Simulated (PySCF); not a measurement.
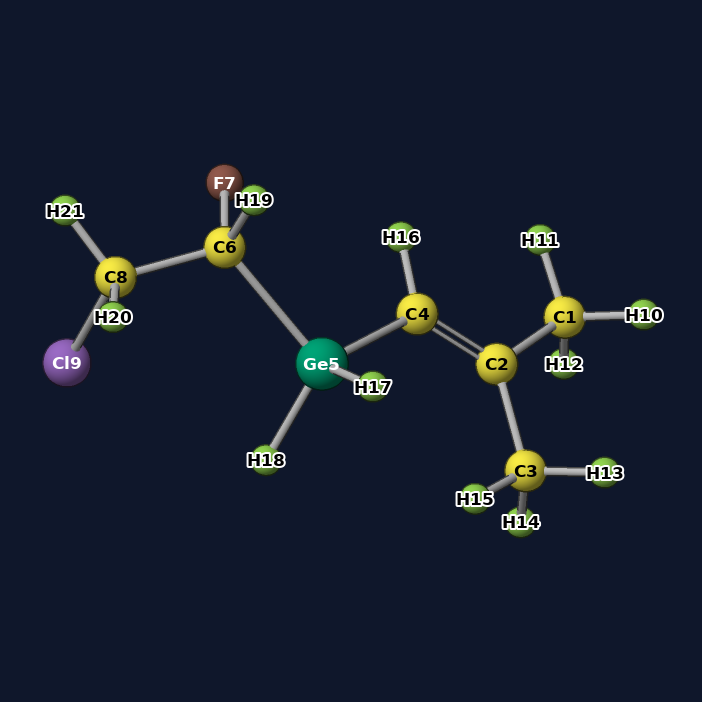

The questions are on isotropic NMR shieldings of the C atoms. The computed structure is the end point of a GFN2-xTB optimisation. No frequency run is at hand to confirm it as a minimum. Properties computed with GIAO PBE0/pcSseg-1 NMR shielding, non-relativistic, gas phase (PySCF 2.14.0).

Which C atom is the most shielded (lowest chemical shift)?

Answer. C3 (158.3 ppm).

Which C atom is the least shielded (highest chemical shift)?

Answer. C2 (24.7 ppm).

How wide is the range of C shifts?

Answer. 133.6 ppm.

List the isotropic NMR shieldings of the C atoms.

| atom | σ (ppm) |
| --- | --- |
| C1 | 156.6 |
| C2 | 24.7 |
| C3 | 158.3 |
| C4 | 68.1 |
| C6 | 91.3 |
| C8 | 132.6 |

The geometry is semi-empirical. Around Ge such bond lengths and angles can be off by a tenth of an ångström or more and by several degrees, and values that hang on the shape move with them.

Time and hardware: the PBE0/pcSseg-1 NMR shielding run behind this (21 atoms in its input) took 64 s on one thread of Arm Neoverse V2, with a peak memory of 1.1 GiB. The host was shared with other jobs, which can slow a run.
